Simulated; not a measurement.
## Na on Cu(100): change of the work function

Aim: the work function of Cu(100) at several coverages of Na (bridge site), and the dipole that each adsorbate carries.

Method: plane-wave DFT, PBE, built-in PAW, in the first sound run; inputs show where later runs differ.

## 1. The starting structure

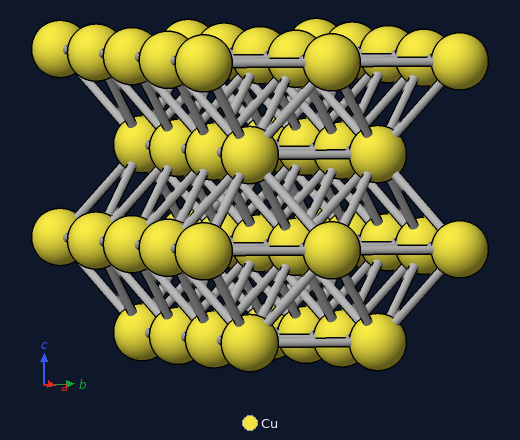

The starting structure, seen from the side, with the c axis up (copper yellow). 4×2×1 cells are drawn. Some periodic images of atoms are drawn too.

The cell holds 4 atoms: 4 Cu. Its edges and angles: a = 2.553 Å, b = 2.553 Å, c = 23.415 Å, α = 90.0°, β = 90.0°, γ = 90.0°. Vacuum lies along c.

## 2. The clean slab

The bare slab comes first, as the zero from which every change is counted. The two lowest layers are held at bulk places and the upper ones relax. The dipole correction removes the false field that a one-sided slab makes across the periodic vacuum, so each face gets a flat vacuum level of its own.

File input.yaml:

```yaml
crystal:
  lattice:
    - [2.5526554801, 0.0, 0.0]
    - [0.0, 2.5526554801, 0.0]
    - [0.0, 0.0, 23.415]
  atoms:
    - { symbol: Cu, position: [0.5, 0.5, 0.3843689942] }
    - { symbol: Cu, position: [0.0, 0.0, 0.4614563314] }
    - { symbol: Cu, position: [0.5, 0.5, 0.5385436686] }
    - { symbol: Cu, position: [0.0, 0.0, 0.6156310058] }
kpoints:
  mp_grid: { grid: [12, 12, 1] }
hamiltonian:
  xc: pbe
scf:
  occupations: { method: fermi_dirac, width: 0.1 }
  convergence: { dr2_threshold: 1.0e-08 }
efield:
  axis: 3
  dipole_correction: true
  ramp_position: 0.97
  ramp_width: 0.06
relax:
  f_tol: 0.02
  max_steps: 60
  constraints: [{ sites: [0, 1] }]
output:
  write_potential: true
  write_density: true
  volumetric_format: npy
```

The run is started by

```bash
$ dft run input.yaml --threads 4 --pin off --max-ram 12288MiB --backend cpu --events-out ev --progress --plain --runs-dir out
```

Numbers of over 12 decimals in the logs are rounded to 6 here.

What it wrote:

```text
Engine: dft, aarch64-unknown-linux-gnu
Pseudopotentials: kind: paw
Pseudopotential: Cu, paw, valence charge 19, recommended cutoff 420 eV (normal), Cu.paw
Functional definition: PBE
  parameter kappa = 0.804
  parameter beta = 0.066725
  exchange = pbe_x(kappa = kappa, mu = beta*pi^2/3)
  correlation = pbe_c(beta = beta)
Crystal: 4 atoms, lattice volume = 152.573 Å³
Basis set: ecut = 420 eV, 3011 PW (Γ), exchange–correlation on 36×36×320 points (8 copies of the dense FFT grid, shifted against one another)
Bands: 46, of which v1, the nominal top of the filled ones, is band 38 counted from 1 (37 counted from 0)
Symmetry: 8 space group operations
k-points: 28 of 144
Non-local potential: Cu, projectors of the file, l = 0: 3, l = 1: 2, l = 2: 3, l = 3: 1
PAW form: soft (Blöchl's): semilocal exchange-correlation on the pseudo side does not see the compensation charge
PAW one-centre angular grid: Cu, 590 points (default); XC on 64 Gauss nodes
Initial density: superposition of atomic densities (neutral atoms: chi_scale 0, normalization atom), corrected by the library's trained network
Initial wavefunctions: pseudopotential atomic-orbital guess
Functional: x = pbe(κ = 0.804, μ = 0.219515), c = pbe(β = 0.066725)
SCF iter   1: F=—  HF=-26499.487320 eV  |F-HF|=—  |Δ(HF+E_count)|=         —  Δρ=1.44e-3  dr2=1.11e-2  ethr=1.77e-3  p=-0.000 e·Å  D=-7.17e-15 V/Å  ΔV_dip=0.00 eV  dr2_dipole=9.36e-9  V_vac-E_F(+/−)=4.49/4.49 eV  ⟨swp⟩=8.7  Hψ=5648  notcnv=0  defer=4
efield: sawtooth ramp at fractional position 0.9700 (set: `efield.ramp_position`, or a place that a band, a saddle search or an elastic batch's reference lends), width 0.0600; the density the first Hamiltonian is built on has a dipole p = -0.000 e·Å; the dipole correction subtracts the counter field D = -7.17e-15 V/Å, which shifts the + side's vacuum level by +0.00 eV against the − side's; the planar-averaged density in the ramp window peaks in size at 3.2e-5 e/Å³
preconditioner: auto → LDOS  [metal: Δε(μ)=0.060 eV  Ē_g=8.062 eV  σ=0.100 eV  W_gap=0.15  n_scr=18 (ndim 8)  ℏωp=19.9 eV  f_vac=0.639  D(μ)=1.29/eV (n_scr^D=8)  β→1.0]
SCF iter   2: F=—  HF=-26499.492234 eV  |F-HF|=—  |Δ(HF+E_count)|=   4.91e-3  Δρ=1.83e-3  dr2=4.23e-3  ethr=1.46e-5  p=-0.000 e·Å  D=-6.15e-6 V/Å  ΔV_dip=0.00 eV  dr2_dipole=8.99e-8  V_vac-E_F(+/−)=4.58/4.58 eV  ⟨swp⟩=2.9  Hψ=2867  notcnv=0  defer=39
SCF iter   3: F=—  HF=-26499.491934 eV  |F-HF|=—  |Δ(HF+E_count)|=   3.00e-4  Δρ=1.46e-3  dr2=1.64e-3  ethr=5.57e-6  p=-0.000 e·Å  D=-3.99e-5 V/Å  ΔV_dip=0.00 eV  dr2_dipole=2.09e-7  V_vac-E_F(+/−)=4.57/4.57 eV  ⟨swp⟩=2.5  Hψ=2210  notcnv=0  defer=39
SCF iter   4: F=—  HF=-26499.491508 eV  |F-HF|=—  |Δ(HF+E_count)|=   4.25e-4  Δρ=1.91e-4  dr2=1.24e-4  ethr=2.16e-6  p=0.000 e·Å  D=2.29e-5 V/Å  ΔV_dip=-0.00 eV  dr2_dipole=3.76e-9  V_vac-E_F(+/−)=4.57/4.57 eV  ⟨swp⟩=2.0  Hψ=1832  notcnv=0  defer=39
SCF iter   5: F=—  HF=-26499.491515 eV  |F-HF|=—  |Δ(HF+E_count)|=   6.70e-6  Δρ=1.10e-4  dr2=2.44e-5  ethr=1.63e-7  p=-0.000 e·Å  D=-1.13e-5 V/Å  ΔV_dip=0.00 eV  dr2_dipole=1.49e-9  V_vac-E_F(+/−)=4.58/4.58 eV  ⟨swp⟩=2.1  Hψ=1761  notcnv=0  defer=39
SCF iter   6: F=—  HF=-26499.491522 eV  |F-HF|=—  |Δ(HF+E_count)|=   7.00e-6  Δρ=1.05e-4  dr2=1.04e-5  ethr=3.21e-8  p=0.000 e·Å  D=2.18e-5 V/Å  ΔV_dip=-0.00 eV  dr2_dipole=1.22e-8  V_vac-E_F(+/−)=4.58/4.58 eV  ⟨swp⟩=2.0  Hψ=1843  notcnv=0  defer=39
SCF iter   7: F=—  HF=-26499.491515 eV  |F-HF|=—  |Δ(HF+E_count)|=   7.04e-6  Δρ=2.78e-5  dr2=8.10e-7  ethr=1.37e-8  p=0.000 e·Å  D=4.93e-6 V/Å  ΔV_dip=-0.00 eV  dr2_dipole=2.35e-11  V_vac-E_F(+/−)=4.58/4.58 eV  ⟨swp⟩=2.1  Hψ=1733  notcnv=0  defer=39
SCF iter   8: F=—  HF=-26499.491526 eV  |F-HF|=—  |Δ(HF+E_count)|=   1.13e-5  Δρ=2.01e-5  dr2=4.10e-7  ethr=1.07e-9  p=0.000 e·Å  D=3.53e-6 V/Å  ΔV_dip=-0.00 eV  dr2_dipole=2.39e-9  V_vac-E_F(+/−)=4.58/4.58 eV  ⟨swp⟩=2.0  Hψ=1851  notcnv=0  defer=39
SCF iter   9: F=—  HF=-26499.491526 eV  |F-HF|=—  |Δ(HF+E_count)|=   1.27e-7  Δρ=8.58e-6  dr2=8.09e-8  ethr=5.39e-10  p=0.000 e·Å  D=5.33e-7 V/Å  ΔV_dip=-0.00 eV  dr2_dipole=3.71e-10  V_vac-E_F(+/−)=4.58/4.58 eV  ⟨swp⟩=2.0  Hψ=1812  notcnv=0  defer=39
SCF iter  10: F=-26499.491526 eV  HF=-26499.491526 eV  |F-HF|=5.55e-8  |Δ(HF+E_count)|=   3.77e-8  Δρ=1.16e-6  dr2=1.64e-9  ethr=1.32e-11  p=0.000 e·Å  D=2.47e-7 V/Å  ΔV_dip=-0.00 eV  dr2_dipole=7.83e-12  V_vac-E_F(+/−)=4.58/4.58 eV  ⟨swp⟩=8.1  Hψ=9194  notcnv=0
SCF 1 converged in 10 iterations: F = -26499.491526 eV  dr2 = 1.64e-9
  greatest PAW one-centre occupation: 1.000 electrons in one spin orbital (limit 2), on the Cu atom at site 3 (counted from 0), in its partial waves of l = 0
relax step   1: F+E_penalty+E_count = -26499.49152650 eV  Δ(F+E_penalty+E_count) = +0.000e0 eV  max|allowed force component| = 2.181e-1 eV/Å  Δτ_max = 0.0000 Å  (10 SCF iters, accepted)
Initial density: handed on by an earlier stage of this run
Initial wavefunctions: those handed on with the density
iter 1 solved again at ethr=4.94e-7 eV; its pass at ethr=3.10e-3 eV (dr2=3.76e-4 eV) is discarded
SCF iter   1: F=—  HF=-26499.493642 eV  |F-HF|=—  |Δ(HF+E_count)|=         —  Δρ=7.18e-4  dr2=3.81e-4  ethr=4.94e-7  p=0.000 e·Å  D=6.55e-7 V/Å  ΔV_dip=-0.00 eV  dr2_dipole=5.33e-7  V_vac-E_F(+/−)=4.58/4.58 eV  ⟨swp⟩=2.8  Hψ=4247  notcnv=0  defer=52
efield: sawtooth ramp at fractional position 0.9700 (set: `efield.ramp_position`, or a place that a band, a saddle search or an elastic batch's reference lends), width 0.0600; the density the first Hamiltonian is built on has a dipole p = 0.000 e·Å; the dipole correction subtracts the counter field D = 6.55e-7 V/Å, which shifts the + side's vacuum level by -0.00 eV against the − side's; the planar-averaged density in the ramp window peaks in size at 2.3e-5 e/Å³
preconditioner: auto → LDOS  [metal: Δε(μ)=0.090 eV  Ē_g=8.129 eV  σ=0.100 eV  W_gap=0.22  n_scr=18 (ndim 8)  ℏωp=19.9 eV  f_vac=0.638  D(μ)=1.28/eV (n_scr^D=8)  β→1.0]
SCF iter   2: F=—  HF=-26499.493463 eV  |F-HF|=—  |Δ(HF+E_count)|=   1.80e-4  Δρ=1.93e-4  dr2=8.92e-5  ethr=4.94e-7  p=0.000 e·Å  D=2.69e-4 V/Å  ΔV_dip=-0.01 eV  dr2_dipole=1.27e-5  V_vac-E_F(+/−)=4.58/4.58 eV  ⟨swp⟩=2.1  Hψ=2198  notcnv=0  defer=52
SCF iter   3: F=—  HF=-26499.493458 eV  |F-HF|=—  |Δ(HF+E_count)|=   4.73e-6  Δρ=1.84e-4  dr2=3.53e-5  ethr=1.17e-7  p=0.000 e·Å  D=1.03e-4 V/Å  ΔV_dip=-0.00 eV  dr2_dipole=5.88e-7  V_vac-E_F(+/−)=4.58/4.58 eV  ⟨swp⟩=2.0  Hψ=1859  notcnv=0  defer=52
SCF iter   4: F=—  HF=-26499.493455 eV  |F-HF|=—  |Δ(HF+E_count)|=   2.82e-6  Δρ=9.12e-5  dr2=8.65e-6  ethr=4.64e-8  p=0.000 e·Å  D=1.63e-4 V/Å  ΔV_dip=-0.00 eV  dr2_dipole=1.04e-7  V_vac-E_F(+/−)=4.58/4.58 eV  ⟨swp⟩=2.0  Hψ=1849  notcnv=0  defer=52
SCF iter   5: F=—  HF=-26499.493458 eV  |F-HF|=—  |Δ(HF+E_count)|=   3.12e-6  Δρ=2.20e-5  dr2=5.03e-7  ethr=1.14e-8  p=0.000 e·Å  D=1.56e-4 V/Å  ΔV_dip=-0.00 eV  dr2_dipole=1.16e-8  V_vac-E_F(+/−)=4.58/4.58 eV  ⟨swp⟩=2.0  Hψ=1786  notcnv=0  defer=52
SCF iter   6: F=—  HF=-26499.493458 eV  |F-HF|=—  |Δ(HF+E_count)|=   2.31e-7  Δρ=1.23e-5  dr2=1.50e-7  ethr=6.62e-10  p=0.000 e·Å  D=1.63e-4 V/Å  ΔV_dip=-0.00 eV  dr2_dipole=2.72e-9  V_vac-E_F(+/−)=4.58/4.58 eV  ⟨swp⟩=2.0  Hψ=1850  notcnv=0  defer=52
SCF iter   7: F=-26499.493458 eV  HF=-26499.493458 eV  |F-HF|=7.91e-9  |Δ(HF+E_count)|=   8.22e-8  Δρ=2.24e-6  dr2=5.36e-9  ethr=1.32e-11  p=0.000 e·Å  D=1.65e-4 V/Å  ΔV_dip=-0.00 eV  dr2_dipole=5.96e-12  V_vac-E_F(+/−)=4.58/4.58 eV  ⟨swp⟩=8.1  Hψ=9402  notcnv=0
SCF 2 converged in 7 iterations: F = -26499.493458 eV  dr2 = 5.36e-9
  greatest PAW one-centre occupation: 1.000 electrons in one spin orbital (limit 2), on the Cu atom at site 0 (counted from 0), in its partial waves of l = 0
relax step   2: F+E_penalty+E_count = -26499.49345845 eV  Δ(F+E_penalty+E_count) = -1.932e-3 eV  max|allowed force component| = 1.395e-1 eV/Å  Δτ_max = 0.0117 Å  (7 SCF iters, accepted)
SCF iter   1: F=—  HF=-26499.495296 eV  |F-HF|=—  |Δ(HF+E_count)|=         —  Δρ=1.19e-3  dr2=9.92e-4  ethr=1.36e-5  p=0.000 e·Å  D=1.65e-4 V/Å  ΔV_dip=-0.00 eV  dr2_dipole=3.18e-9  V_vac-E_F(+/−)=4.58/4.58 eV  ⟨swp⟩=3.2  Hψ=3121  notcnv=0  defer=52
efield: sawtooth ramp at fractional position 0.9700 (set: `efield.ramp_position`, or a place that a band, a saddle search or an elastic batch's reference lends), width 0.0600; the density the first Hamiltonian is built on has a dipole p = 0.000 e·Å; the dipole correction subtracts the counter field D = 1.65e-4 V/Å, which shifts the + side's vacuum level by -0.00 eV against the − side's; the planar-averaged density in the ramp window peaks in size at 2.2e-5 e/Å³
preconditioner: auto → LDOS  [metal: Δε(μ)=0.088 eV  Ē_g=8.129 eV  σ=0.100 eV  W_gap=0.21  n_scr=18 (ndim 8)  ℏωp=19.9 eV  f_vac=0.638  D(μ)=1.29/eV (n_scr^D=8)  β→1.0]
SCF iter   2: F=—  HF=-26499.494825 eV  |F-HF|=—  |Δ(HF+E_count)|=   4.71e-4  Δρ=3.85e-4  dr2=2.55e-4  ethr=1.31e-6  p=0.000 e·Å  D=5.86e-4 V/Å  ΔV_dip=-0.01 eV  dr2_dipole=3.47e-5  V_vac-E_F(+/−)=4.57/4.58 eV  ⟨swp⟩=2.0  Hψ=2546  notcnv=0  defer=52
SCF iter   3: F=—  HF=-26499.494799 eV  |F-HF|=—  |Δ(HF+E_count)|=   2.58e-5  Δρ=4.05e-4  dr2=1.71e-4  ethr=3.36e-7  p=0.000 e·Å  D=4.58e-4 V/Å  ΔV_dip=-0.01 eV  dr2_dipole=3.20e-6  V_vac-E_F(+/−)=4.57/4.58 eV  ⟨swp⟩=2.2  Hψ=2080  notcnv=0  defer=52
SCF iter   4: F=—  HF=-26499.494776 eV  |F-HF|=—  |Δ(HF+E_count)|=   2.40e-5  Δρ=6.85e-5  dr2=6.36e-6  ethr=2.25e-7  p=0.000 e·Å  D=4.56e-4 V/Å  ΔV_dip=-0.01 eV  dr2_dipole=2.49e-7  V_vac-E_F(+/−)=4.57/4.58 eV  ⟨swp⟩=2.0  Hψ=1803  notcnv=0  defer=52
SCF iter   5: F=—  HF=-26499.494796 eV  |F-HF|=—  |Δ(HF+E_count)|=   2.04e-5  Δρ=2.59e-5  dr2=9.69e-7  ethr=8.37e-9  p=0.000 e·Å  D=4.76e-4 V/Å  ΔV_dip=-0.01 eV  dr2_dipole=9.11e-8  V_vac-E_F(+/−)=4.57/4.58 eV  ⟨swp⟩=2.9  Hψ=1992  notcnv=0  defer=52
SCF iter   6: F=—  HF=-26499.494796 eV  |F-HF|=—  |Δ(HF+E_count)|=   1.95e-7  Δρ=7.49e-6  dr2=6.43e-8  ethr=1.27e-9  p=0.000 e·Å  D=4.75e-4 V/Å  ΔV_dip=-0.01 eV  dr2_dipole=4.70e-9  V_vac-E_F(+/−)=4.57/4.58 eV  ⟨swp⟩=2.0  Hψ=1717  notcnv=0  defer=52
SCF iter   7: F=—  HF=-26499.494796 eV  |F-HF|=—  |Δ(HF+E_count)|=   2.25e-7  Δρ=3.81e-6  dr2=1.47e-8  ethr=1.32e-11  p=0.000 e·Å  D=4.89e-4 V/Å  ΔV_dip=-0.01 eV  dr2_dipole=1.12e-10  V_vac-E_F(+/−)=4.57/4.58 eV  ⟨swp⟩=9.8  Hψ=9018  notcnv=0
SCF iter   8: F=—  HF=-26499.494796 eV  |F-HF|=—  |Δ(HF+E_count)|=   7.59e-8  Δρ=3.61e-6  dr2=1.52e-8  ethr=1.32e-11  p=0.000 e·Å  D=4.94e-4 V/Å  ΔV_dip=-0.01 eV  dr2_dipole=3.72e-10  V_vac-E_F(+/−)=4.57/4.58 eV  ⟨swp⟩=9.1  Hψ=8386  notcnv=0
SCF iter   9: F=-26499.494796 eV  HF=-26499.494796 eV  |F-HF|=1.08e-9  |Δ(HF+E_count)|=   1.26e-8  Δρ=1.23e-6  dr2=2.58e-9  ethr=1.32e-11  p=0.000 e·Å  D=4.96e-4 V/Å  ΔV_dip=-0.01 eV  dr2_dipole=1.01e-10  V_vac-E_F(+/−)=4.57/4.58 eV  ⟨swp⟩=6.8  Hψ=8438  notcnv=0
SCF 3 converged in 9 iterations: F = -26499.494796 eV  dr2 = 2.58e-9
relax step   3: F+E_penalty+E_count = -26499.49479638 eV  Δ(F+E_penalty+E_count) = -1.338e-3 eV  max|allowed force component| = 2.096e-3 eV/Å  Δτ_max = 0.0196 Å  (9 SCF iters, accepted)
NSCF: frozen V_eff on 28 k-points
the band table was solved once a step of the walk had ended and its energy, with any forces and stress, was formed, with the checks that follow a solve (6803 applications of the Hamiltonian). They found nothing against the state; the energy, forces and stress were not computed again (output.eigenvalues in the input reference)
WARN: The output density's exchange-correlation potential varies sharply where the density is thin. Do not read a vacuum level from v_tot or v_xc, or from such a field of the output density. On a cell that repeats whose density bears no net charge and no dipole along the vacuum's axis use v_es (v_loc + v_h of the components); under efield.dipole_correction with no amplitude use v_es + v_field, which holds any externa [...]
SCF converged after 9 iterations
Free energy (F): -26499.494796 eV
Harris-Foulkes:  -26499.494796 eV  (|F-HF|=1.08e-9)
Internal energy: -26499.450325 eV  (E = F + TS)
E sigma→0 (E₀):  -26499.472561 eV
Entropy (-TS):   -0.044472 eV (-11.118 meV/atom)
Fermi energy:    2.077824 eV
Dipole field:    D = 0.000480 V/Å  (p = 0.000405 e·Å, saw-weighted, corrected)
Work function:   Φ+ = 4.5707 eV   Φ− = 4.5819 eV
Levels:          The Fermi level and band energies are counted from a zero that moves with the ramp; work functions are not
--- Per-component energies (eV) ---
  E_band       = -2536.166481
  E_kinetic    = 1198.309528
  E_local      = -168854.316736  (includes V_loc(G=0)·N_el)
  E_nonlocal   = 1567.140432
  E_hartree    = 82915.850747
  E_xc         = -355.051919
  E_vxc        = -457.887175  (∫ρ·V_xc dr)
  E_paw        = -6658.907342  (= ΣΔE_a)
  E_vpaw       = -1821.114881  (= ΣTr[D̂ρ^β])
  E_aug_tail   = 0.001125  (compensation charges beyond the density's cutoff)
  E_efield     = 0.000000  (sawtooth field / dipole correction)
  E_vefield    = -0.000313  (∫n·V_field dr)
  E_ewald      = 63687.523840
  E_smearing   = -0.044472  (= −TS)
  E_closure    = -0.000000  (closes the sum)
  Σ components = -26499.494796   (vs F -26499.494796, Δ=0.00e0)
--- Forces (eV/Å), atoms counted from 1 ---
  atom   1  Cu     0.00000000     0.00000000     0.10441413
  atom   2  Cu    -0.00000000     0.00000000    -0.10661282
  atom   3  Cu     0.00000000     0.00000000     0.00010979
  atom   4  Cu     0.00000000     0.00000000     0.00209603
  max |Σ_I F_I| component: 7.12e-6 eV/Å
--- Band table (eV; the first three rows and the last of 28) ---
  k-point 0: bands = [... 34 lower, 0.3997, 0.6183, 0.6474, 0.6474, 0.6479, 1.6164, 3.1949, 6.4525, ... 4 higher]
  k-point 1: bands = [... 34 lower, 0.4671, 0.5052, 0.5494, 0.6055, 0.6780, 1.9009, 3.5303, 6.6065, ... 4 higher]
  k-point 2: bands = [... 34 lower, 0.4625, 0.4862, 0.5546, 0.6159, 0.6727, 2.5350, 4.3478, 7.0666, ... 4 higher]
  k-point 27: bands = [... 34 lower, 1.0039, 1.0231, 4.5597, 4.5597, 6.7457, 6.7457, 9.5125, 9.5174, ... 4 higher]
--- Relaxed structure (3 steps of the walk, 3 accepted, 0 SCFs on fresh bases) ---
  F+E_penalty+E_count = -26499.49479638 eV   max|allowed force component| = 2.096e-3 eV/Å
  atoms:
    - { symbol: Cu, position: [0.5, 0.5, 0.384369] }
    - { symbol: Cu, position: [0.0, 0.0, 0.461456] }
    - { symbol: Cu, position: [0.5, 0.5, 0.539882] }
    - { symbol: Cu, position: [0, 0.0, 0.615758] }
```

Run time: 20 s. Hardware: 4 threads of Arm Neoverse V1, shared host; peak memory 0.51 GiB.

Step by step:

| step | energy less that of the first step (eV) | largest force component (eV/Å) |
| --- | --- | --- |
| 1 | 0.0000 | 0.2181 |
| 2 | -0.0019 | 0.1395 |
| 3 | -0.0033 | 0.0021 |

The run keeps the 8 symmetry operations that it works with, so distortions that break them were not tested.

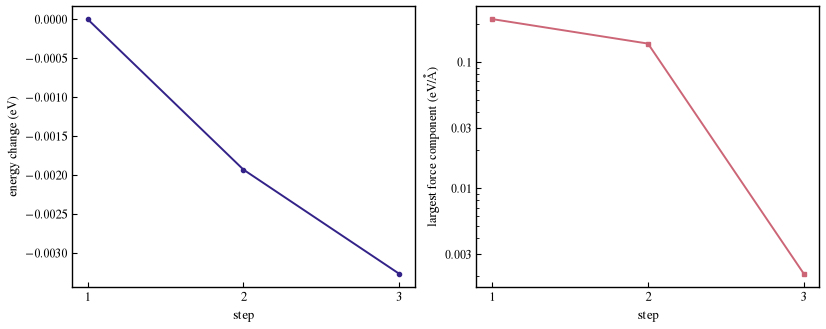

Energy and largest force along the relaxation.

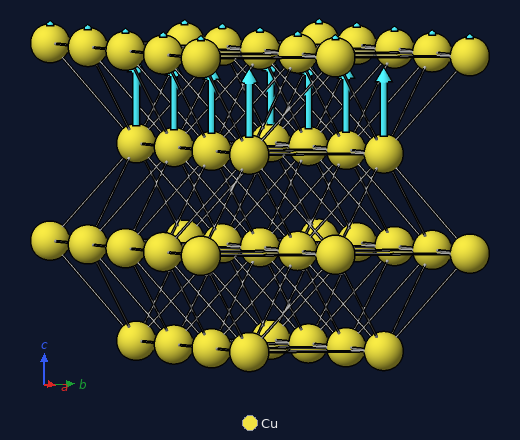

Displacements in the relaxation, exaggerated; the longest in the cell stands for 0.03 Å. 4×2×1 cells are drawn. Some periodic images of atoms are drawn too.

The atoms that moved most (Å):

| atom | dx | dy | dz | length |
| --- | --- | --- | --- | --- |
| Cu3 | 0.000 | 0.000 | 0.031 | 0.031 |

The relaxed structure:

```xyz
4
Lattice="2.5527 0.0000 0.0000 0.0000 2.5527 0.0000 0.0000 0.0000 23.4150" Properties=species:S:1:pos:R:3
Cu    1.2763    1.2763    9.0000
Cu    0.0000    0.0000   10.8050
Cu    1.2763    1.2763   12.6413
Cu    0.0000    0.0000   14.4180
```

This step gave:

| Quantity | Value |
| --- | --- |
| energy at zero smearing | -26499.4726 eV |
| work function, upper face | 4.571 eV |
| dipole along the normal | 4.05e-4 e·Å |

Running mean over 1.805 Å of the planar mean; the ramp of the sawtooth is left out. Table of electron's electrostatic potential energy less the Fermi level by z:

| z (Å) | electron's electrostatic potential energy less the Fermi level (eV) |
| --- | --- |
| 3 | 4.58 |
| 4 | 4.58 |
| 5 | 4.58 |
| 6 | 4.54 |
| 7 | 4.10 |
| 8 | -1.44 |
| 9 | -8.30 |
| 10 | -8.72 |
| 11 | -8.72 |
| 12 | -8.55 |
| 13 | -8.94 |
| 14 | -8.80 |
| 15 | -5.53 |
| 16 | 3.08 |
| 17 | 4.46 |
| 18 | 4.56 |
| 19 | 4.57 |
| 20 | 4.57 |

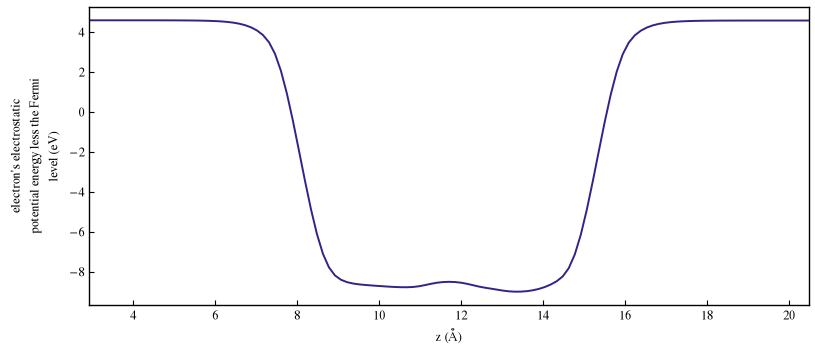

Electron's electrostatic potential energy less the Fermi level, plotted against z.

The relaxation took 3 steps and lowered the energy by 0.0033 eV; the largest force on the free atoms ends at 0.0021 eV/Å.

The work function of the upper face is 4.57 eV.

[end of part 1 of 5]

[Logs are printed without paths, hosts, clocks, repeated set-up lines and the standing remarks that a program may print on its own settings, such as how far it seeks lower states.]

[Hosts, paths, dates, database ids (printed as entryN), source tags and the programs' standing remarks are cut or masked in the printed files.]

[Maps of the electrostatic potential energy from the program leave out the sawtooth potential of an applied field or a dipole correction, so their vacuum need not be flat; planar profiles and work functions include it.]
